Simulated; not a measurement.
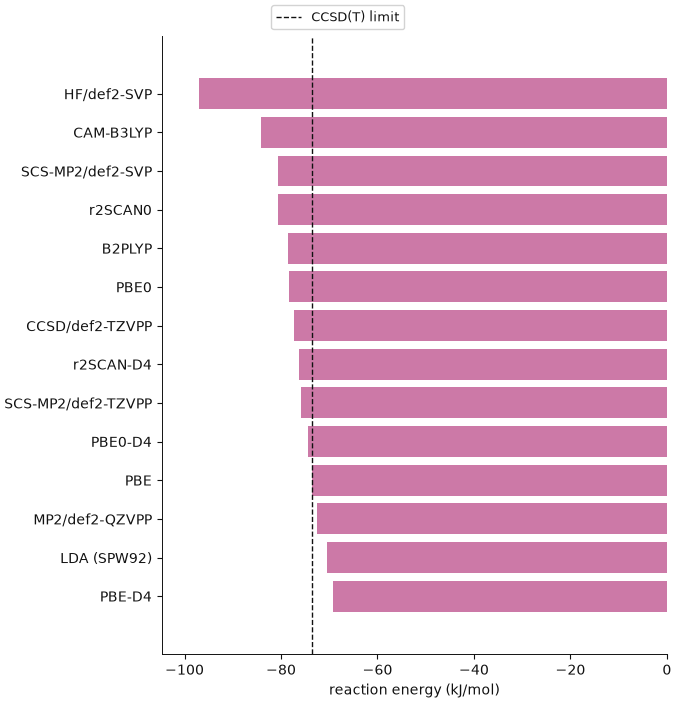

Electronic reaction energy of CH₆O₃SeZr (C[Se][Zr]([OH])([OH])[OH]) + HBr (Br) → ZrH₃O₃Br ([OH][Zr]([OH])([OH])[Br]) + CH₄Se (C[SeH]) (SMILES in brackets) at several levels (functionals in def2-TZVPP unless a basis is named), isolated molecules at PBE0-D4 triple-zeta geometries, minima by their frequencies, no zero-point or thermal terms. The line is frozen-core CCSD(T) at the basis limit (MP2 extrapolated from triple and quadruple zeta, plus CCSD(T) less MP2 in a smaller set). B2PLYP holds a correlation term that converges slowly with the basis, so part of the distance to the limit is basis error. No dispersion term is added to CAM-B3LYP, r2SCAN0, B2PLYP, PBE0 and PBE. The distance of HF/def2-SVP, SCS-MP2/def2-SVP, CCSD/def2-TZVPP, SCS-MP2/def2-TZVPP and MP2/def2-QZVPP to the limit includes basis error. Core potentials past Kr.

Q: What do zero-point energy and temperature add?

A: Zero-point change 4.0 kJ/mol; at 298.15 K and 1 bar the CCSD(T) limit plus thermal terms gives an enthalpy of reaction of −73.0 and a free energy of −71.2 kJ/mol (harmonic PBE0-D4 modes, ideal gas).

Q: Give the values.

A:
```tsv
level	kJ/mol	less CCSD(T) limit
HF/def2-SVP	−97.0	−23.4
CAM-B3LYP	−84.1	−10.6
SCS-MP2/def2-SVP	−80.6	−7.0
r2SCAN0	−80.5	−7.0
B2PLYP	−78.6	−5.1
PBE0	−78.4	−4.8
CCSD/def2-TZVPP	−77.3	−3.7
r2SCAN-D4	−76.3	−2.8
SCS-MP2/def2-TZVPP	−75.8	−2.2
PBE0-D4	−74.4	−0.8
PBE	−73.6	−0.1
MP2/def2-QZVPP	−72.6	1.0
LDA (SPW92)	−70.5	3.1
PBE-D4	−69.3	4.3
CCSD(T) limit	−73.6	0.0
```

Caveats: no scalar relativity up to krypton; outer-core shells are correlated without core-valence functions, which makes the correlated values less sure; one conformer of each flexible molecule.
